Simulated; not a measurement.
## What InH (model cell, started as zinc blende) distorts into

Wanted: the energy along a soft mode of InH (model cell, started as zinc blende) and the structure at the end.

Program: an electronic-structure code. Level of theory: DFT PBEsol, scalar-relativistic, plane waves, PAW. Results are calculated unless marked as measured.

The structure was built from a prototype and need not be the compound's stable phase.

## 1. Starting point

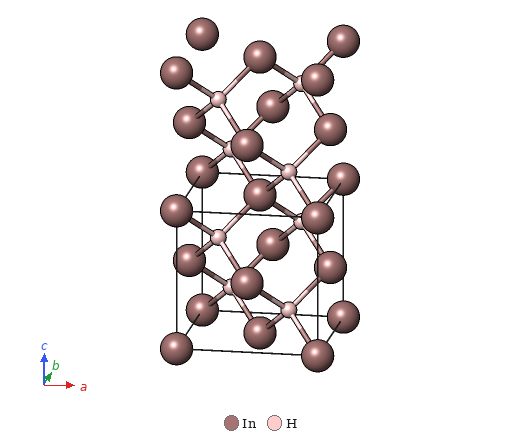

Start, viewed slightly off an axis; indium brown, hydrogen pink. 1×1×2 cells are drawn. This picture shows the conventional cell, with its axes. Bonds to atoms that aren't drawn are left out. Some periodic images of atoms are drawn too.

## 2. The dispersion

The cell comes from relaxations at this level that are not shown. Stability and thermal properties need the whole zone. Linear response on a 4×4×4 q mesh gives force constants as far as a supercell of that size would.

Input file input.yaml:

```yaml
crystal:
  lattice:
    - [0.0, 2.5418058941, 2.5418058941]
    - [2.5418058941, 0.0, 2.5418058941]
    - [2.5418058941, 2.5418058941, 0.0]
  atoms:
    - { symbol: In, position: [0.0, 0.0, 0.0] }
    - { symbol: H, position: [0.25, 0.25, 0.25] }
kpoints:
  mp_grid: { grid: [12, 12, 12] }
hamiltonian:
  xc: pbesol
scf:
  occupations: { method: methfessel_paxton, width: 0.15 }
output:
  eigenvalues: true
phonons:
  method: dfpt
  qmesh: [4, 4, 4]
  temperatures: { t_max: 1000, t_step: 50 }
  qpath:
    path:
      - [[0.0, 0.0, 0.0], [-0.5, -0.5, 0.0], [-0.375, -0.375, 0.25]]
      - [[-0.375, 0.0, 0.375], [0.0, 0.0, 0.0], [0.0, 0.0, 0.5], [-0.5, -0.25, 0.25], [-0.5, -0.5, 0.0]]
    npoints: 10
```

Run with:

```sh
$ dft run input.yaml --threads 4 --pin off --max-ram 7168MiB --backend cpu --events-out ev --progress --plain --runs-dir out
```

Numbers of over 12 decimals in the logs are rounded to 6 here.

The program printed:

```text
Warning: phonons: the dynamical matrix that this run interpolates holds no multipole term above the dipole-dipole one, and a site of this crystal is no centre of inversion, so its interpolated transverse optical and acoustic branches and sound speeds can stay off near Gamma, and the density of states and the thermodynamics with them. What a run solves at a wave vector of phonons.qpoints, Gamma apart, where the deck admits one, is free of this, and under fd what a larger phonons.supercell samples
Engine: dft, aarch64-unknown-linux-gnu
Pseudopotentials: kind: paw
Pseudopotential: In, paw, valence charge 13, recommended cutoff 420 eV (normal), In.paw
Pseudopotential: H, paw, valence charge 1, recommended cutoff 420 eV (normal), H.paw
Functional definition: PBEsol
  exchange = pbesol_x
  correlation = pbesol_c
Crystal: 2 atoms, lattice volume = 32.844 Å³
Basis set: ecut = 420 eV, 645 PW (Γ), exchange–correlation on 50×50×50 points (8 copies of the dense FFT grid, shifted against one another)
Bands: 11, of which v1, the nominal top of the filled ones, is band 7 counted from 1 (6 counted from 0)
Symmetry: 24 space group operations
k-points: 72 of 1728 (time reversal used)
Non-local potential: In, projectors of the file, l = 0: 2, l = 1: 2, l = 2: 2, l = 3: 2
Non-local potential: H, projectors of the file, l = 0: 2, l = 1: 1
PAW form: soft (Blöchl's): semilocal exchange-correlation on the pseudo side does not see the compensation charge
PAW frozen core: In, regenerated for the run's functional, and the local potential with it (the file was generated under x = pbe(κ = 0.804, μ = 0.219515), c = pbe(β = 0.066725))
PAW one-centre angular grid: In, 590 points (default); XC on 64 Gauss nodes
PAW one-centre angular grid: H, 110 points (default); XC on 64 Gauss nodes
Initial density: superposition of atomic densities (neutral atoms: chi_scale 0, normalization atom), corrected by the library's trained network
Initial wavefunctions: pseudopotential atomic-orbital guess
Functional: x = pbesol(κ = 0.804, μ = 0.123457), c = pbesol(β = 0.046)
SCF iter   1: F=—  HF=-5540.187460 eV  |F-HF|=—  |Δ(HF+E_count)|=         —  Δρ=8.97e-3  dr2=2.86e-2  ethr=1.77e-3  ⟨swp⟩=4.9  Hψ=4642  notcnv=0
preconditioner: auto → none  [metal: Δε(μ)=0.020 eV  Ē_g=17.059 eV  σ=0.150 eV  W_gap=0.11  n_scr=8 (ndim 8)  ℏωp=24.2 eV  f_vac=0.000  D(μ)=1.03/eV (n_scr^D=8)  sad-step TF]
SCF iter   2: F=—  HF=-5540.179271 eV  |F-HF|=—  |Δ(HF+E_count)|=   8.19e-3  S|Δr|=    0.00e0  Δρ=4.62e-3  dr2=9.11e-3  ethr=2.05e-4  ⟨swp⟩=1.0  Hψ=1370  notcnv=0
SCF iter   3: F=—  HF=-5540.176156 eV  |F-HF|=—  |Δ(HF+E_count)|=   3.12e-3  S|Δr|=    0.00e0  Δρ=5.79e-4  dr2=5.63e-5  ethr=6.51e-5  ⟨swp⟩=1.9  Hψ=887  notcnv=0
SCF iter   4: F=—  HF=-5540.176168 eV  |F-HF|=—  |Δ(HF+E_count)|=   1.24e-5  S|Δr|=    0.00e0  Δρ=5.07e-5  dr2=7.59e-7  ethr=4.02e-7  ⟨swp⟩=2.4  Hψ=1305  notcnv=0
SCF iter   5: F=—  HF=-5540.176165 eV  |F-HF|=—  |Δ(HF+E_count)|=   3.20e-6  S|Δr|=    0.00e0  Δρ=2.09e-5  dr2=7.57e-8  ethr=5.42e-9  ⟨swp⟩=2.0  Hψ=1280  notcnv=0
SCF iter   6: F=—  HF=-5540.176165 eV  |F-HF|=—  |Δ(HF+E_count)|=   2.14e-8  S|Δr|=    0.00e0  Δρ=9.09e-6  dr2=1.88e-8  ethr=5.40e-10  ⟨swp⟩=2.0  Hψ=1280  notcnv=0
SCF iter   7: F=—  HF=-5540.176165 eV  |F-HF|=—  |Δ(HF+E_count)|=   6.14e-9  S|Δr|=    0.00e0  Δρ=4.23e-6  dr2=4.88e-9  ethr=1.34e-10  ⟨swp⟩=2.0  Hψ=1164  notcnv=0
SCF iter   8: F=—  HF=-5540.176165 eV  |F-HF|=—  |Δ(HF+E_count)|=   2.23e-9  S|Δr|=    0.00e0  Δρ=1.05e-6  dr2=3.03e-10  ethr=3.48e-11  ⟨swp⟩=2.2  Hψ=1229  notcnv=0
SCF iter   9: F=-5540.176165 eV  HF=-5540.176165 eV  |F-HF|=8.19e-12  |Δ(HF+E_count)|=  1.41e-10  S|Δr|=    0.00e0  Δρ=1.34e-7  dr2=4.86e-12  ethr=1.00e-12  ⟨swp⟩=5.1  Hψ=3676  notcnv=0
SCF 1 converged in 9 iterations: F = -5540.176165 eV  dr2 = 4.86e-12
  greatest PAW one-centre occupation: 0.982 electrons in one spin orbital (limit 2), on the In atom at site 0 (counted from 0), in its partial waves of l = 2
Initial density: read from a saved state, or passed on in memory by an earlier SCF of this step, an earlier step, the calling program or the single point that the run made first
iter 1 solved again at ethr=1.37e-7 eV; its pass at ethr=3.10e-3 eV (dr2=1.91e-5 eV) is discarded
SCF iter   1: F=—  HF=-5540.176165 eV  |F-HF|=—  |Δ(HF+E_count)|=         —  Δρ=1.11e-6  dr2=2.05e-10  ethr=1.37e-7  ⟨swp⟩=2.8  Hψ=6495  notcnv=0
eigensolver tolerance schedule: the retry pair's looser diagonalisation over-reported the residual by 93369.80 of it (diagonalisation noise at an unbounded share of the residual, at the tolerance the schedule requests for it); recorded, not acted on — ethr = c·dr2/N_el stays at c = 1.0e-1
preconditioner: auto → none  [metal: Δε(μ)=0.029 eV  Ē_g=17.122 eV  σ=0.150 eV  W_gap=0.16  n_scr=8 (ndim 8)  ℏωp=24.2 eV  f_vac=0.000  D(μ)=1.05/eV (n_scr^D=8)]
SCF iter   2: F=—  HF=-5540.176165 eV  |F-HF|=—  |Δ(HF+E_count)|=   3.98e-7  S|Δr|=    0.00e0  Δρ=1.17e-6  dr2=2.86e-10  ethr=1.46e-12  ⟨swp⟩=3.1  Hψ=1799  notcnv=0
SCF iter   3: F=—  HF=-5540.176165 eV  |F-HF|=—  |Δ(HF+E_count)|=  1.21e-10  S|Δr|=    0.00e0  Δρ=6.10e-7  dr2=6.95e-11  ethr=1.46e-12  ⟨swp⟩=2.8  Hψ=1421  notcnv=0
SCF iter   4: F=—  HF=-5540.176165 eV  |F-HF|=—  |Δ(HF+E_count)|=  2.82e-11  S|Δr|=    0.00e0  Δρ=3.28e-7  dr2=1.87e-11  ethr=1.00e-12  ⟨swp⟩=1.2  Hψ=869  notcnv=0
SCF iter   5: F=-5540.176165 eV  HF=-5540.176165 eV  |F-HF|=7.28e-12  |Δ(HF+E_count)|=  9.09e-12  S|Δr|=    0.00e0  Δρ=2.03e-7  dr2=7.10e-12  ethr=1.00e-12  ⟨swp⟩=2.6  Hψ=2176  notcnv=0
SCF 2 converged in 5 iterations: F = -5540.176165 eV  dr2 = 7.10e-12
phonons: the bands overlap, so this run is a metal and interpolates without the dipole-dipole term. If the crystal is really an insulator or semiconductor, its LO-TO splitting is missing
NSCF: frozen V_eff on 72 k-points
WARN: eigensolver did not converge in 2 slots of this pass, the one above among them; of largest residual over every band (k=8): 1 band(s) unlocked (lowest unlocked band 10, counted from 0; max residual 2.42e-6 eV among the unlocked bands, 2.42e-6 eV over every band); of lowest unlocked band (k=8): band 10
NSCF: frozen V_eff on 163 k-points
DFPT response loops at q = (0, 0, 0) (fractional): preconditioner auto → Kerker (q_TF=auto, 2.367 Å⁻¹) (partly filled bands, converged f_vac=0.000); β = 1.00, the filter's whole step (`scf.mixing.beta` (0.50) is not read by the response loops under this deck's `scf.mixing.preconditioner`; to damp them name `kerker` or `kerker_dos`, under which they read `scf.mixing.beta`, and type it under 1.00, their step now; both keys bind the ground state too); Broyden in place of MSR1
NSCF: frozen V_eff on 1872 k-points
DFPT response loops at q = (0, 0, 0.25) (fractional): mixed as the last ones told, above
NSCF: frozen V_eff on 952 k-points
DFPT response loops at q = (0, 0, -0.5) (fractional): mixed as the last ones told, above
NSCF: frozen V_eff on 1020 k-points
DFPT response loops at q = (0, 0.25, 0.25) (fractional): mixed as the last ones told, above
NSCF: frozen V_eff on 3456 k-points
DFPT response loops at q = (0, 0.25, -0.5) (fractional): mixed as the last ones told, above
NSCF: frozen V_eff on 1872 k-points
DFPT response loops at q = (0, 0.25, -0.25) (fractional): mixed as the last ones told, above
NSCF: frozen V_eff on 560 k-points
DFPT response loops at q = (0, -0.5, -0.5) (fractional): mixed as the last ones told, above
NSCF: frozen V_eff on 1020 k-points
DFPT response loops at q = (0.25, -0.5, -0.25) (fractional): mixed as the last ones told, above
SCF converged after 9 iterations
Stability not checked: this state was not tested for a lower state beside it, because cold or Methfessel-Paxton smearing, or corrected tetrahedra, fill the levels in a way that the test cannot read (fill_not_monotonic; see scf.lower_state_search)
Free energy (F): -5540.176165 eV
Harris-Foulkes:  -5540.176165 eV  (|F-HF|=8.19e-12)
Internal energy: -5540.174522 eV  (E = F + TS)
E sigma→0 (E₀):  -5540.175754 eV
Entropy (-TS):   -0.001643 eV (-0.821 meV/atom)
Fermi energy:    8.131006 eV
--- Per-component energies (eV) ---
  E_band       = -49.976577
  E_kinetic    = 253.840175
  E_local      = -1188.653042  (includes V_loc(G=0)·N_el)
  E_nonlocal   = 368.850782
  E_hartree    = 462.962775
  E_xc         = -222.462866
  E_vxc        = -111.343120  (∫ρ·V_xc dr)
  E_paw        = -4081.530304  (= ΣΔE_a)
  E_vpaw       = -298.595837  (= ΣTr[D̂ρ^β])
  E_aug_tail   = -0.001001  (compensation charges beyond the density's cutoff)
  E_ewald      = -1133.416943
  E_core_change = 0.235902  (= ΣΔE_core)
  E_smearing   = -0.001643  (= −TS)
  E_closure    = 0.000000  (closes the sum)
  Σ components = -5540.176165   (vs F -5540.176165, Δ=0.00e0)
--- Band table (eV; the first three rows and the last of 72) ---
  k-point 0: bands = [... 3 lower, -6.4097, -6.4097, -2.0225, 10.9981, 16.1231, 16.1231, 16.1231, 18.8367]
  k-point 1: bands = [... 3 lower, -6.4102, -6.4102, -1.8996, 10.7914, 14.8528, 15.8517, 15.8517, 19.2289]
  k-point 2: bands = [... 3 lower, -6.4072, -6.4072, -1.5301, 9.9493, 13.3851, 15.3244, 15.3244, 19.8361]
  k-point 71: bands = [... 3 lower, -6.3787, -6.3098, 3.2781, 5.2084, 7.5889, 8.7532, 16.1811, 18.9257]
--- Phonons (Γ-DFPT): 2 representative perturbations + reference (Σ response iterations 6) ---
  ASR residual: 3.682e-5 → 0.000e0 eV/Å²; symmetrization residual: 1.469e-7 eV/Å²
  ASR residual per site (eV/Å²): 3.68e-5 8.54e-6
  Γ frequencies (cm⁻¹): 0.00 0.00 0.00 273.33 273.33 273.33
--- Phonons (arbitrary-q DFPT): 8 irreducible q on the 4×4×4 mesh ---
  q = [0.0000, 0.0000, 0.0000] (star 1, of the zone-centre solve; hermiticity 1.07e-6, symmetrization 4.64e-11): -0.00 -0.00 -0.00 273.33 273.33 273.33
  q = [0.0000, 0.0000, 0.2500] (star 8, 2 solved perturbations on 936 of 1728 k-point pairs; hermiticity 6.82e-7, symmetrization 8.36e-12): -205.66 -52.43 -52.43 104.93 201.61 201.61
  q = [0.0000, 0.0000, -0.5000] (star 4, 2 solved perturbations on 476 of 1728 k-point pairs; hermiticity 1.21e-7, symmetrization 1.81e-12): -828.85 -71.59 -71.59 101.83 208.13 208.13
  q = [0.0000, 0.2500, 0.2500] (star 6, 4 solved perturbations in 1608 linear systems a pass and spin channel, the states on 510 of 1728 k-point pairs; hermiticity 2.14e-7, symmetrization 1.40e-12): -99.92 -99.92 67.85 186.56 186.56 206.57
  q = [0.0000, 0.2500, -0.5000] (star 24, 4 solved perturbations in 5328 linear systems a pass and spin channel, the states on 1728 of 1728 k-point pairs; hermiticity 2.27e-7, symmetrization 5.74e-13): -641.94 -226.92 -9.93 90.53 108.71 245.03
  q = [0.0000, 0.2500, -0.2500] (star 12, 4 solved perturbations in 2892 linear systems a pass and spin channel, the states on 936 of 1728 k-point pairs; hermiticity 3.95e-7, symmetrization 2.41e-12): -470.08 -55.24 25.78 77.07 245.80 246.91
  q = [0.0000, -0.5000, -0.5000] (star 3, 4 solved perturbations in 886 linear systems a pass and spin channel, the states on 280 of 1728 k-point pairs; hermiticity 2.10e-7, symmetrization 7.89e-13): -828.85 -329.97 -329.97 81.95 109.61 109.61
  q = [0.2500, -0.5000, -0.2500] (star 6, 4 solved perturbations in 1544 linear systems a pass and spin channel, the states on 510 of 1728 k-point pairs; hermiticity 1.49e-7, symmetrization 7.92e-13): -559.33 -382.51 -51.70 90.29 93.73 112.95
  sum rule: each row above includes the acoustic sum rule's correction from the zone centre's row sums; it moved no ω² by more than (1.52 cm⁻¹)²
  mesh force constants: q→R imaginary residual 2.16e-18; ASR residual 3.682e-5 → 0.000e0 eV/Å²; symmetrization residual 3.331e-16 eV/Å²
  interpolated dispersion: 62 rows × 6 modes
  density of states and harmonic sums: on the 24×24×24 q-mesh, interpolated from the force constants of a 4×4×4 supercell (no non-analytic term)
  largest difference from the sums on the solved wave vectors: F 3.55e-2 eV, S 4.15e-5 and C_V 1.37e-5 eV/K
  zero-point energy: 0.029853 eV/cell   skipped modes (ω ≤ 0): 1093, of them read as no rigid motion or as one in doubt: 1090 (2.649e0 modes/cell left out, lowest -828.85 cm⁻¹)   left out of the sums: 4.42e-1 of the cell's modes: C_V's classical limit lies that fraction below 3 k_B per atom; for a crystal, a wire or a layer, F and S can be off by more, and a phonons.interpolated_qmesh denser along its periods is the remedy for the sampling
```

Elapsed: 4.7 min, on 4 threads of Arm Neoverse N1, shared host; peak memory 1.8 GiB.

This step gave:

```
volume per atom                                         : 16.42 Å³
gap on the k-mesh                                       : 0 eV
sum-rule residual before enforcement                    : 3.68e-5 eV/Å²
lowest frequency on the path                            : -828.9 cm⁻¹
point group                                             : -43m
highest frequency on the path or at a solved wavevector : 353.9 cm⁻¹
highest optical mode at the zone centre (no LO-TO term) : 273.3 cm⁻¹
lowest optical zone-centre mode                         : 273.3 cm⁻¹
lowest mode on the q mesh (acoustic modes at Γ apart)   : -828.9 cm⁻¹
```

Frequencies (cm⁻¹) solved at each irreducible wavevector; negative means imaginary. Frequencies by wavevector, by row:

| q in reciprocal lattice units | star | mode 1 | mode 2 | mode 3 | mode 4 | mode 5 | mode 6 |
| --- | --- | --- | --- | --- | --- | --- | --- |
| 0 0 0 | 1 | 0 | 0 | 0 | 273.3 | 273.3 | 273.3 |
| 0 0 0.25 | 8 | -205.7 | -52.4 | -52.4 | 104.9 | 201.6 | 201.6 |
| 0 0 -0.5 | 4 | -828.9 | -71.6 | -71.6 | 101.8 | 208.1 | 208.1 |
| 0 0.25 0.25 | 6 | -99.9 | -99.9 | 67.8 | 186.6 | 186.6 | 206.6 |
| 0 0.25 -0.5 | 24 | -641.9 | -226.9 | -9.9 | 90.5 | 108.7 | 245 |
| 0 0.25 -0.25 | 12 | -470.1 | -55.2 | 25.8 | 77.1 | 245.8 | 246.9 |
| 0 -0.5 -0.5 | 3 | -828.9 | -330 | -330 | 82 | 109.6 | 109.6 |
| 0.25 -0.5 -0.25 | 6 | -559.3 | -382.5 | -51.7 | 90.3 | 93.7 | 113 |

Interpolated from a 4×4×4 q mesh. Phonon branches along the path, in cm⁻¹:

| point | branch 1 | branch 2 | branch 3 | branch 4 | branch 5 | branch 6 |
| --- | --- | --- | --- | --- | --- | --- |
| Γ | 0 | 0 | 0 | 273 | 273 | 273 |
| X | -829 | -330 | -330 | 82 | 110 | 110 |
| U | -603 | -293 | -288 | 69 | 96 | 101 |
| jump to K | -603 | -293 | -288 | 69 | 96 | 101 |
| Γ | 0 | 0 | 0 | 273 | 273 | 273 |
| L | -829 | -72 | -72 | 102 | 208 | 208 |
| W | -559 | -382 | -52 | 90 | 94 | 113 |
| X | -829 | -330 | -330 | 82 | 110 | 110 |

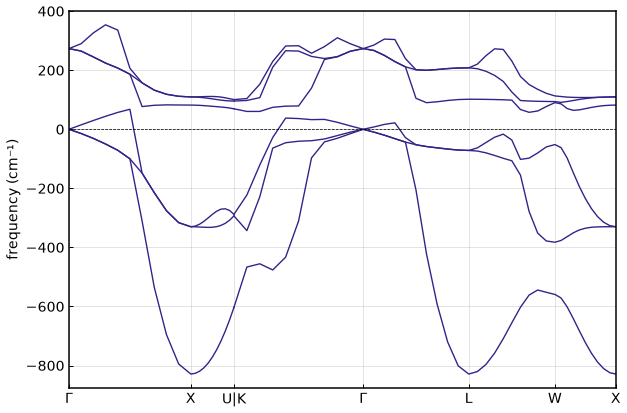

Phonon branches along the path.

Symmetry leaves 8 wavevectors to solve. The lowest mode among them, the acoustic zeros apart, lies at q = (0, 0, -0.5) and is imaginary, 828.9i cm⁻¹, so the energy falls along it.

## 3. The mode frozen in, largest atomic shift 0 Å

The mode followed lies at q = (0, 0, -0.5) with frequency 828.9i cm⁻¹, the softest among the wavevectors solved. At small amplitude the distorted cell has space group no. 160 by a symmetry search on the positions. The undistorted cell that holds it gives the zero of energy on the same k mesh.

System of this step: InH (model cell, started as zinc blende). It takes space group F-43m (No. 216, cubic). Conventional cell: a = 5.084 Å, b = 5.084 Å, c = 5.084 Å, α = 90.00°, β = 90.00°, γ = 90.00°. In has 4 H at 2.20 Å nearest. Nearest to H lie 4 In at 2.20 Å. Farther neighbours are not listed.

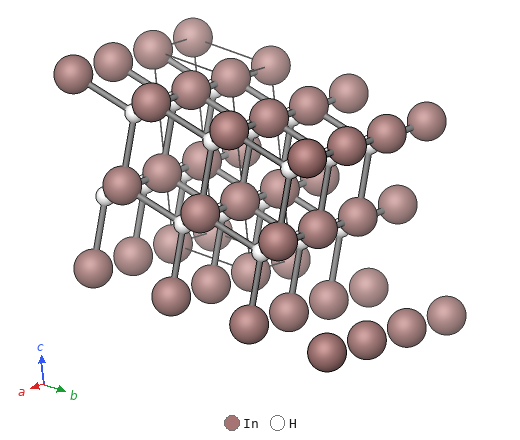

The cell of this step (indium brown, hydrogen white). Bonds to atoms that aren't drawn are left out. 3×3×1 cells are drawn. Some periodic images of atoms are drawn too.

input.yaml, the sections that differ from step 2:

```yaml
crystal:
  lattice:
    - [0.0, 2.5418058941, 2.5418058941]
    - [-2.5418058941, 2.5418058941, 0.0]
    - [-2.5418058941, -2.5418058941, 5.0836117882]
  atoms:
    - { symbol: In, position: [0.0, 0.0, 0.0] }
    - { symbol: In, position: [0.0, 0.5, 0.5] }
    - { symbol: H, position: [0.75, 0.625, 0.875] }
    - { symbol: H, position: [0.75, 0.125, 0.375] }
output:
  forces: true
  stress: true
  eigenvalues: true
# kpoints, hamiltonian, scf: as in step 2
# phonons: removed
```

The program printed:

```text
[...]
Crystal: 4 atoms, lattice volume = 65.688 Å³
Basis set: ecut = 420 eV, 1273 PW (Γ), exchange–correlation on 50×50×90 points (8 copies of the dense FFT grid, shifted against one another)
Bands: 18, of which v1, the nominal top of the filled ones, is band 14 counted from 1 (13 counted from 0)
Symmetry: 12 space group operations
[...]
--- Band table (eV; the first three rows and the last of 189) ---
  k-point 0: bands = [... 10 lower, -2.0223, 1.5028, 4.0768, 10.9990, 12.3597, 14.1087, 14.1087, 16.1228]
  k-point 1: bands = [... 10 lower, -1.9916, 1.3173, 4.3192, 10.9515, 12.3656, 14.1292, 14.1292, 15.6934]
  k-point 2: bands = [... 10 lower, -1.8994, 0.8953, 4.9107, 10.7923, 12.3845, 14.1906, 14.1906, 14.8526]
  k-point 188: bands = [... 10 lower, 2.5662, 2.5662, 5.2003, 5.2003, 7.6661, 7.6661, 11.0256, 11.0256]
[key lines of the parts left out:]
SCF converged after 7 iterations
Free energy (F): -11080.355856 eV
Fermi energy:    8.098964 eV
P = ⅓ Tr σ = -0.0248 GPa (-0.248 kbar)
```

The job ended after 8.8 s (4 threads; peak memory 0.58 GiB; 34 s of CPU time).

This step gave:

```yaml
pressure: -0.02477 GPa
energy_from_the_undistorted_cell: 0 meV/atom
```

The run ends at a pressure of -0.02 GPa, with forces up to 0.0071 eV/Å.

## 4. The mode frozen in, largest atomic shift 0.32 Å

The atoms are moved along the unstable eigenvector, the largest shift by 0.32 Å, with the cell fixed.

input.yaml, the sections that differ from step 3:

```yaml
crystal:
  lattice:
    - [0.0, 2.5418058941, 2.5418058941]
    - [-2.5418058941, 2.5418058941, 0.0]
    - [-2.5418058941, -2.5418058941, 5.0836117882]
  atoms:
    - { symbol: In, position: [0.0001438236, -7.19118e-05, -0.0002157353] }
    - { symbol: In, position: [-0.0001438236, 0.5000719118, 0.5002157353] }
    - { symbol: H, position: [0.7136573181, 0.643171341, 0.9295140229] }
    - { symbol: H, position: [0.7863426819, 0.106828659, 0.3204859771] }
# kpoints, hamiltonian, scf, output: as in step 3
```

The program printed:

```text
[...]
Crystal: 4 atoms, lattice volume = 65.688 Å³
Basis set: ecut = 420 eV, 1273 PW (Γ), exchange–correlation on 50×50×90 points (8 copies of the dense FFT grid, shifted against one another)
Bands: 18, of which v1, the nominal top of the filled ones, is band 14 counted from 1 (13 counted from 0)
Symmetry: 6 space group operations
[...]
k-points: 189 of 1728 (time reversal used)
[...]
--- Band table (eV; the first three rows and the last of 189) ---
  k-point 0: bands = [... 10 lower, -2.1026, 1.7089, 3.8293, 11.5582, 11.9142, 14.0908, 14.0908, 16.0572]
  k-point 1: bands = [... 10 lower, -2.0749, 1.4986, 4.0949, 11.4997, 11.9306, 14.1104, 14.1104, 15.6622]
  k-point 2: bands = [... 10 lower, -1.9929, 1.0499, 4.7073, 11.3223, 11.9646, 14.1690, 14.1690, 14.8727]
  k-point 188: bands = [... 10 lower, 2.2419, 2.7103, 4.9401, 5.5872, 7.4572, 7.9221, 10.5541, 11.3064]
[key lines of the parts left out:]
SCF converged after 8 iterations
Free energy (F): -11080.486133 eV
Fermi energy:    8.069189 eV
P = ⅓ Tr σ = 0.8631 GPa (8.631 kbar)
```

It took 13 s on 4 threads; peak memory 0.6 GiB.

Numbers from this step:

| Property | Result |
| --- | --- |
| pressure | 0.8631 GPa |
| energy from the undistorted cell | -32.57 meV/atom |

The energy, extrapolated to zero smearing, is -32.57 meV/atom against the undistorted cell.

The run ends at a pressure of 0.86 GPa, with forces up to 0.70 eV/Å.

[end of part 1 of 3]

[Logs are printed without paths, hosts, clocks, repeated set-up lines and the standing remarks that a program may print on its own settings, such as how far it seeks lower states.]

[Hosts, paths, dates, database ids (printed as entryN), source tags and the programs' standing remarks are cut or masked in the printed files.]
